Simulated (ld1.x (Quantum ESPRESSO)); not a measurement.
**Pseudopotential generation for Nd**

- system: neodymium (Nd, Z = 60), core [Xe] 4f3, reference valence 5d1 6s1.5 6p0 (an ion of charge +0.5), valence charge 3.
- method: PAW potential, PBE, scalar-relativistic, made with ld1.x (Quantum ESPRESSO) 7.5

The input:
```
 &input
   title='Nd', zed=60., rel=1, dft='PBE', iswitch=3,
   config='[Xe] 4f3 5d1 6s1.5 6p0',
   nld=3, rlderiv=4.10, eminld=-2.0, emaxld=5.0, deld=0.02
 /
 &inputp
   pseudotype=3, lpaw=.true., tm=.true., lloc=-1, rcloc=2.60,
   nlcc=.true., rcore=2.05,
   which_augfun='BG', rmatch_augfun=2.60,
   file_pseudopw='Nd.UPF', file_wfcaegen='ae.wfc', file_wfcncgen='nc.wfc', file_beta='beta', file_chi='chi', file_wfcusgen='us.wfc'
 /
6
6S  1  0   1.50   0.00  2.65  2.90  0.0
6S  1  0   0.00   4.65  2.65  2.90  0.0
6P  2  1   0.00   0.00  2.60  3.40  0.0
6P  2  1   0.00   0.40  2.60  3.40  0.0
5D  3  2   1.00   0.00  2.80  3.80  0.0
5D  3  2   0.00   0.75  2.80  3.80  0.0
 &test
   configts(1)='5d1 6s1.5 6p0'
 /
```

Hardware: 1 CPU thread, shared host.

Command:
```bash
ld1.x < Nd.in > Nd.out
```

The program's output:
```
     Program LD1 v.7.5
     --------------------------- All-electron run ----------------------------

     Nd
     scalar relativistic calculation

     atomic number is 60.00
     dft =PBE   lsd =0 sic =0 latt =0  beta=0.20 tr2=1.0E-14
     Exchange-correlation= PBE
                           (   1   4   3   4   0   0   0)
     mesh =1257 r(mesh) = 100.04854 a.u. xmin = -7.00 dx = 0.01250
     1 Ry =  13.60569312 eV, c = 137.03599908

     n l     nl                  e(Ry)          e(Ha)          e(eV)
     1 0     1S 1( 2.00)     -3190.7715     -1595.3858    -43412.6585
     2 0     2S 1( 2.00)      -516.6700      -258.3350     -7029.6532
     2 1     2P 1( 6.00)      -461.9150      -230.9575     -6284.6733
     3 0     3S 1( 2.00)      -112.7010       -56.3505     -1533.3754
     3 1     3P 1( 6.00)       -95.4361       -47.7181     -1298.4747
     4 0     4S 1( 2.00)       -22.9836       -11.4918      -312.7075
     4 1     4P 1( 6.00)       -17.3182        -8.6591      -235.6259
     3 2     3D 1(10.00)       -71.4910       -35.7455      -972.6847
     5 0     5S 1( 2.00)        -3.4245        -1.7122       -46.5925
     5 1     5P 1( 6.00)        -2.0259        -1.0129       -27.5632
     4 2     4D 1(10.00)        -9.2624        -4.6312      -126.0219
     4 3     4F 1( 3.00)        -0.7198        -0.3599        -9.7933
     5 2     5D 1( 1.00)        -0.4141        -0.2070        -5.6337
     6 0     6S 1( 1.50)        -0.4588        -0.2294        -6.2418
     6 1     6P 1( 0.00)        -0.2477        -0.1238        -3.3697

     final scf error:  1.7E-15 reached in  32 iterations

     Etot =  -19247.655842 Ry,   -9623.827921 Ha, -261877.698729 eV

     Ekin =   20487.035289 Ry,   10243.517644 Ha,  278740.315142 eV
     Encl =  -46710.696515 Ry,  -23355.348258 Ha, -635531.402348 eV
     Eh   =    7419.470278 Ry,    3709.735139 Ha,  100947.035733 eV
     Exc  =    -443.464894 Ry,    -221.732447 Ha,   -6033.647256 eV

     normalization and overlap integrals

     s(1S/1S) =  1.000000  <r> =   0.0236  <r2> =    0.0008  r(max) =   0.0151
     s(2S/2S) =  1.000000  <r> =   0.1010  <r2> =    0.0120  r(max) =   0.0857
     s(2P/2P) =  1.000000  <r> =   0.0888  <r2> =    0.0096  r(max) =   0.0693
     s(3S/3S) =  1.000000  <r> =   0.2663  <r2> =    0.0810  r(max) =   0.2449
     s(3P/3P) =  1.000000  <r> =   0.2645  <r2> =    0.0811  r(max) =   0.2389
     s(4S/4S) =  1.000000  <r> =   0.6063  <r2> =    0.4146  r(max) =   0.5659
     s(4P/4P) =  1.000000  <r> =   0.6416  <r2> =    0.4678  r(max) =   0.5875
     s(3D/3D) =  1.000000  <r> =   0.2418  <r2> =    0.0688  r(max) =   0.1956
     s(5S/5S) =  1.000000  <r> =   1.4481  <r2> =    2.3561  r(max) =   1.3076
     s(5P/5P) =  1.000000  <r> =   1.6824  <r2> =    3.2097  r(max) =   1.4816
     s(4D/4D) =  1.000000  <r> =   0.7032  <r2> =    0.5732  r(max) =   0.6176
     s(4F/4F) =  1.000000  <r> =   0.9985  <r2> =    1.3139  r(max) =   0.6493
     s(5D/5D) =  1.000000  <r> =   2.7563  <r2> =    9.1011  r(max) =   2.0506
     s(6S/6S) =  1.000000  <r> =   4.0273  <r2> =   18.2727  r(max) =   3.5101
     s(6P/6P) =  1.000000  <r> =   5.2411  <r2> =   31.0788  r(max) =   4.5071

     ------------------------ End of All-electron run ------------------------

     --------------------- Generating PAW atomic setup --------------------

      Generating local potential from pseudized AE potential:
      Matching radius rcloc =   2.6000

      Local pseudo, rcloc= 2.600 Estimated cut-off energy=     3.61 Ry

      Computing core charge for nlcc:

       r > 2.05 : true rho core
       r < 2.05 : rho core = a sin(br)/r    a=   3.61  b=   1.28

      Integrated core pseudo-charge :   7.92
      Wfc-us  6S rcutus= 2.874  Estimated cut-off energy=    14.41 Ry
      Wfc-us  6S rcutus= 2.874  Estimated cut-off energy=    11.99 Ry
      Wfc-us  6P rcutus= 3.423  Estimated cut-off energy=    14.33 Ry
      Wfc-us  6P rcutus= 3.423  Estimated cut-off energy=     6.64 Ry
      Wfc-us  5D rcutus= 3.784  Estimated cut-off energy=     8.20 Ry
      Wfc-us  5D rcutus= 3.784  Estimated cut-off energy=     7.19 Ry

     Required augmentation: BG   radius:    2.600000
     Message from routine us2paw:
     WARNING: using Bloechl style augmentation functions is not a good idea, as analytical overlap are not implemented in pwscf: use BESSEL or GAUSS instead.
     Message from routine us2paw:
     WARNING: using Bloechl style augmentation functions is not a good idea, as analytical overlap are not implemented in pwscf: use BESSEL or GAUSS instead.
     Message from routine us2paw:
     WARNING: using Bloechl style augmentation functions is not a good idea, as analytical overlap are not implemented in pwscf: use BESSEL or GAUSS instead.
     Message from routine us2paw:
     WARNING: using Bloechl style augmentation functions is not a good idea, as analytical overlap are not implemented in pwscf: use BESSEL or GAUSS instead.
     Message from routine us2paw:
     WARNING: using Bloechl style augmentation functions is not a good idea, as analytical overlap are not implemented in pwscf: use BESSEL or GAUSS instead.
     Message from routine us2paw:
     WARNING: using Bloechl style augmentation functions is not a good idea, as analytical overlap are not implemented in pwscf: use BESSEL or GAUSS instead.
     Message from routine us2paw:
     WARNING: using Bloechl style augmentation functions is not a good idea, as analytical overlap are not implemented in pwscf: use BESSEL or GAUSS instead.
     Message from routine us2paw:
     WARNING: using Bloechl style augmentation functions is not a good idea, as analytical overlap are not implemented in pwscf: use BESSEL or GAUSS instead.
     Message from routine us2paw:
     WARNING: using Bloechl style augmentation functions is not a good idea, as analytical overlap are not implemented in pwscf: use BESSEL or GAUSS instead.
     Message from routine us2paw:
     WARNING: using Bloechl style augmentation functions is not a good idea, as analytical overlap are not implemented in pwscf: use BESSEL or GAUSS instead.
     Message from routine us2paw:
     WARNING: using Bloechl style augmentation functions is not a good idea, as analytical overlap are not implemented in pwscf: use BESSEL or GAUSS instead.
     Message from routine us2paw:
     WARNING: using Bloechl style augmentation functions is not a good idea, as analytical overlap are not implemented in pwscf: use BESSEL or GAUSS instead.
     Message from routine us2paw:
     WARNING: using Bloechl style augmentation functions is not a good idea, as analytical overlap are not implemented in pwscf: use BESSEL or GAUSS instead.
     Message from routine us2paw:
     WARNING: using Bloechl style augmentation functions is not a good idea, as analytical overlap are not implemented in pwscf: use BESSEL or GAUSS instead.
     Message from routine us2paw:
     WARNING: using Bloechl style augmentation functions is not a good idea, as analytical overlap are not implemented in pwscf: use BESSEL or GAUSS instead.
     Message from routine us2paw:
     WARNING: using Bloechl style augmentation functions is not a good idea, as analytical overlap are not implemented in pwscf: use BESSEL or GAUSS instead.
     Message from routine us2paw:
     WARNING: using Bloechl style augmentation functions is not a good idea, as analytical overlap are not implemented in pwscf: use BESSEL or GAUSS instead.
     Message from routine us2paw:
     WARNING: using Bloechl style augmentation functions is not a good idea, as analytical overlap are not implemented in pwscf: use BESSEL or GAUSS instead.
     Message from routine us2paw:
     WARNING: using Bloechl style augmentation functions is not a good idea, as analytical overlap are not implemented in pwscf: use BESSEL or GAUSS instead.
     Message from routine us2paw:
     WARNING: using Bloechl style augmentation functions is not a good idea, as analytical overlap are not implemented in pwscf: use BESSEL or GAUSS instead.
     Message from routine us2paw:
     WARNING: using Bloechl style augmentation functions is not a good idea, as analytical overlap are not implemented in pwscf: use BESSEL or GAUSS instead.
     Message from routine us2paw:
     WARNING: using Bloechl style augmentation functions is not a good idea, as analytical overlap are not implemented in pwscf: use BESSEL or GAUSS instead.
     Message from routine us2paw:
     WARNING: using Bloechl style augmentation functions is not a good idea, as analytical overlap are not implemented in pwscf: use BESSEL or GAUSS instead.
     Message from routine us2paw:
     WARNING: using Bloechl style augmentation functions is not a good idea, as analytical overlap are not implemented in pwscf: use BESSEL or GAUSS instead.
     Message from routine us2paw:
     WARNING: using Bloechl style augmentation functions is not a good idea, as analytical overlap are not implemented in pwscf: use BESSEL or GAUSS instead.
     Message from routine us2paw:
     WARNING: using Bloechl style augmentation functions is not a good idea, as analytical overlap are not implemented in pwscf: use BESSEL or GAUSS instead.
     Gaussians generated with zeta:     4.577131

 %%%%%%%%%%%%%%%%%%%%%%%%%%%%%%%%%%%%%%%%%%%%%%%%%%%%%%%%%%%%%%%%%%%%%%%%%%%%%%
     Error in routine new_paw_hamiltonian (1):
     negative rho
 %%%%%%%%%%%%%%%%%%%%%%%%%%%%%%%%%%%%%%%%%%%%%%%%%%%%%%%%%%%%%%%%%%%%%%%%%%%%%%

     stopping ...
```

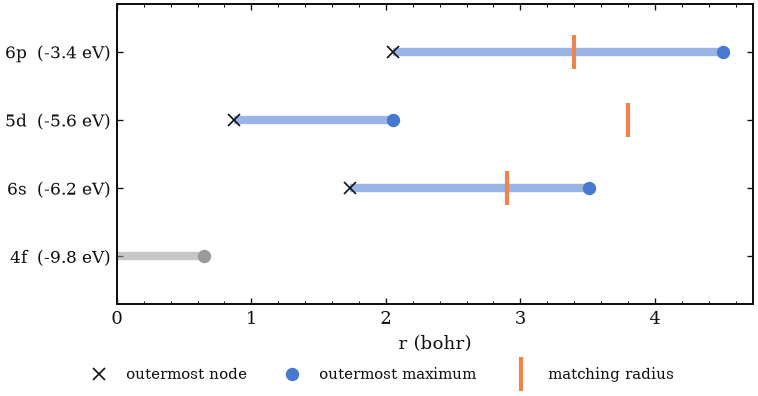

Fig. 1: Outer shells of the all-electron reference atom: each bar runs from the outermost node (or the nucleus) to the outermost maximum of u(r); the tick is the radius chosen for the pseudo-wave. Shells without a tick have no pseudo-wave of their own. Levels, nodes and maxima are from ld1.x, scalar-relativistic.

- Radii against the shells: 6s: 2.90 bohr, between node and maximum; 5d: 3.80 bohr, outside the maximum; 6p: 3.40 bohr, between node and maximum.

What the run reported:

- outcome: ended with an error

Diagnosis:

The generator stopped with the message “new_paw_hamiltonian: negative rho”. In words: the spherical valence density built from the smooth waves and the augmentation charge turned negative at some radius. The open f shell is frozen into the core, so the potential fits one valence alone and carries no f magnetism.

Cost: the calculation behind this lasted 0.26 s of wall time on one thread (processor not recorded).
